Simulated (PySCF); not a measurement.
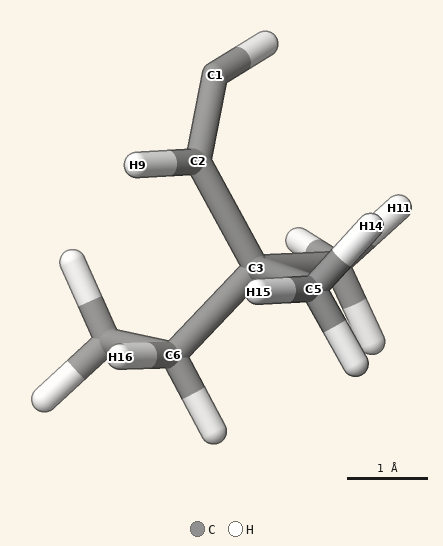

**Figure 1.** The structure as given in the input (stick view, seen at a tilt; atoms are numbered from 1 in the order of the input).

**EPR calculation of C7H13**

The run: EPR calculation of C7H13, multiplicity 2. Method and program: UKS B3LYP, pcH-1 on C H, non-relativistic, mean-field spin-orbit, GIAO (PySCF 2.14.0).

It belongs to a series of runs on one base structure; here: H added to sp C.

### What the program printed
```
UKS, coarse grid
  cycle   1  E = -274.42329571  |g| = 3.81e-01
  cycle   2  E = -274.39778816  |g| = 4.48e-01
  cycle   3  E = -274.50102879  |g| = 6.68e-02
  cycle   4  E = -274.50232500  |g| = 4.62e-02
  cycle   5  E = -274.50344774  |g| = 7.75e-03
  cycle   6  E = -274.50349284  |g| = 4.00e-03
  cycle   7  E = -274.50351115  |g| = 1.63e-03
  cycle   8  E = -274.50351923  |g| = 7.36e-04
UKS, final grid
  cycle   1  E = -274.50356647  |g| = 6.31e-04
  cycle   2  E = -274.50356680  |g| = 6.94e-04
  cycle   3  E = -274.50356708  |g| = 1.86e-04
  cycle   4  E = -274.50356722  |g| = 1.38e-04
  cycle   5  E = -274.50356724  |g| = 5.27e-05
  cycle   6  E = -274.50356724  |g| = 1.11e-05
E = -274.50356724 Eh   <S^2> = 0.7586 (exact 0.7500)
g shifts (ppm)      1          2          3
  rmc          -146       -146       -146
  gc             34          3        -38
  oz_so        -436         37        697
  total        -548       -106        513
hyperfine (MHz)  atom isotope    a_iso     a_fc   dipolar eigenvalues
    0   13C     304.96     304.96    -80.84    -59.70    140.55
    1   13C     -21.94     -21.94    -18.69      1.98     16.71
    2   13C      67.03      67.03     -9.65     -9.02     18.67
    3   13C      -0.26      -0.26     -0.90     -0.24      1.13
    4   13C      -6.21      -6.21     -0.47     -0.34      0.81
    5   13C      -4.12      -4.12     -0.58     -0.51      1.09
    6   13C      -0.08      -0.08     -0.38     -0.13      0.52
    7    1H      35.78      35.78    -32.51     -6.34     38.85
    8    1H     122.21     122.21     -6.33     -5.45     11.78
    9    1H       0.12       0.12     -3.21     -2.30      5.51
   10    1H       0.55       0.55     -3.01     -2.12      5.13
   11    1H      -0.85      -0.85     -1.53     -0.83      2.36
   12    1H       4.73       4.73     -1.08     -0.75      1.83
   13    1H       1.46       1.46     -1.74     -1.26      3.00
   14    1H       0.10       0.10     -1.41     -0.94      2.35
   15    1H      -0.04      -0.04     -1.56     -0.82      2.38
   16    1H       6.38       6.38     -1.16     -0.67      1.83
   17    1H      -0.09      -0.09     -1.09     -0.85      1.95
   18    1H      -0.02      -0.02     -0.69     -0.58      1.27
   19    1H       0.35       0.35     -1.83     -1.59      3.42
```

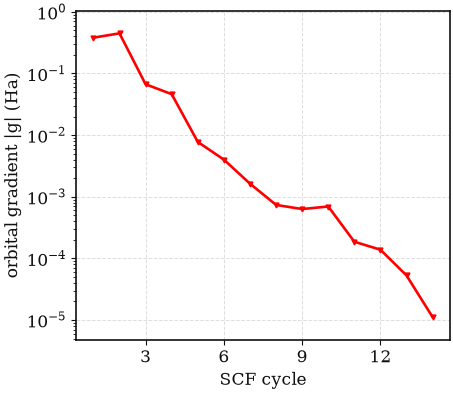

**Figure 2.** Convergence of the self-consistent field: orbital gradient |g| against the SCF cycle. All cycles printed in the log are drawn one after another.

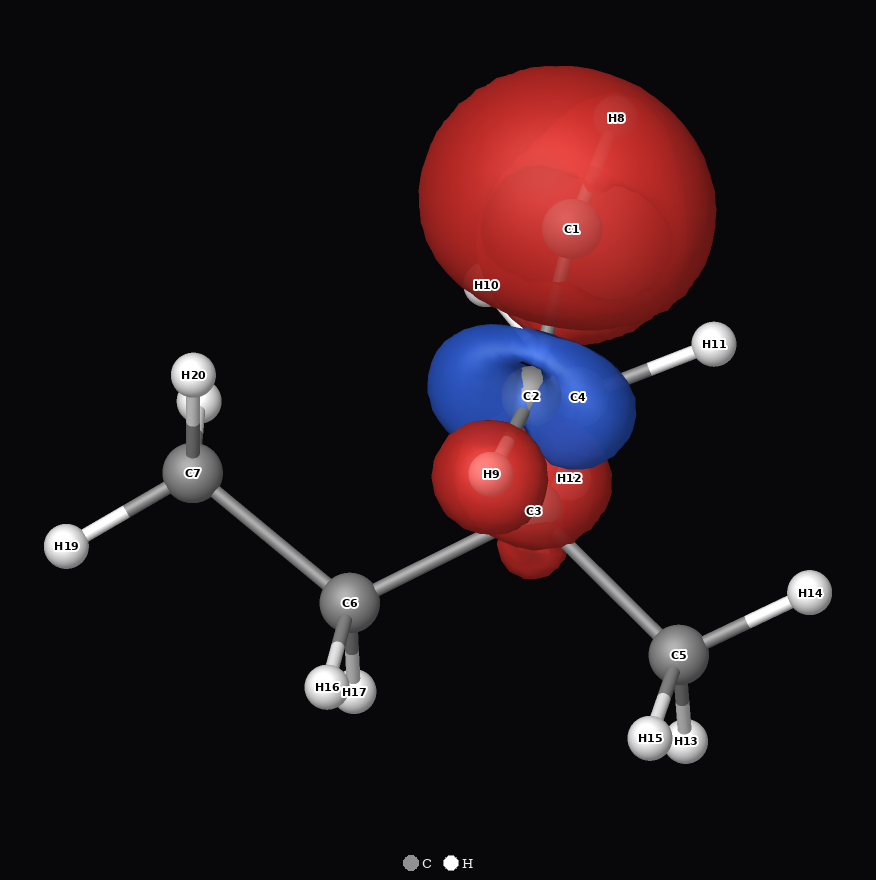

**Figure 3.** Isosurfaces of the spin density at +0.03 (red) and −0.03 e/Å³ (blue), seen face on. The unpaired spin (1 electron) lies mostly on C1 (about 0.8), in electrons by Hirshfeld's partition.

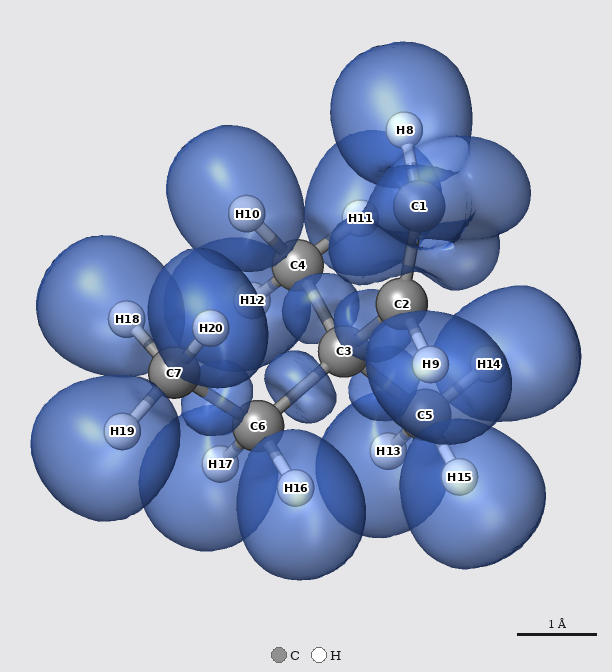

**Figure 4.** Isosurface of the ELF at 0.75 (blue), seen at a tilt. Core shells and regions of very low density are left out. Values along some short contacts: C–C (1.29 Å): the ELF peaks at about 0.95 between the atoms (a multiple bond by its length, whose ELF region spreads away from the axis).

The run was set up as follows.

### The input
```
{"job": {"kind": "epr", "basis": "pcH-1"}, "charge": 0, "multiplicity": 2}
C     -0.117581     2.183711    -1.223723
C     -0.022904     0.900225    -1.247064
C     -0.406020    -0.102289    -0.144026
C     -0.842621     0.619683     1.127921
C     -1.568925    -0.940927    -0.682953
C      0.799469    -1.018865     0.118526
C      2.043402    -0.289356     0.613485
H     -0.427156     2.967248    -0.573790
H      0.355519     0.397123    -2.131863
H     -0.074802     1.310761     1.464035
H     -1.754201     1.184266     0.945741
H     -1.035490    -0.100652     1.920621
H     -1.876498    -1.677563     0.057374
H     -2.421732    -0.305227    -0.911552
H     -1.280737    -1.467574    -1.590496
H      1.044805    -1.543209    -0.808618
H      0.508909    -1.773108     0.854945
H      1.889751     0.113939     1.610825
H      2.885422    -0.977227     0.653976
H      2.296242     0.529719    -0.056400
```

The first line tells a small driver script what to run in PySCF; the rest is the geometry in Å.

Launch command:
```bash
OMP_NUM_THREADS=1 python <driver script> task.json out
```

### Key numbers

```tsv
quantity	value
outcome	converged
total energy	−274.503567 hartree
⟨S²⟩	0.759
isotropic g	2.0023
hardware	1 CPU thread, shared host
wall time	85 s
peak memory	0.99 GiB
```

Hardware: one thread of Arm Neoverse V2. The machine was shared with other jobs.
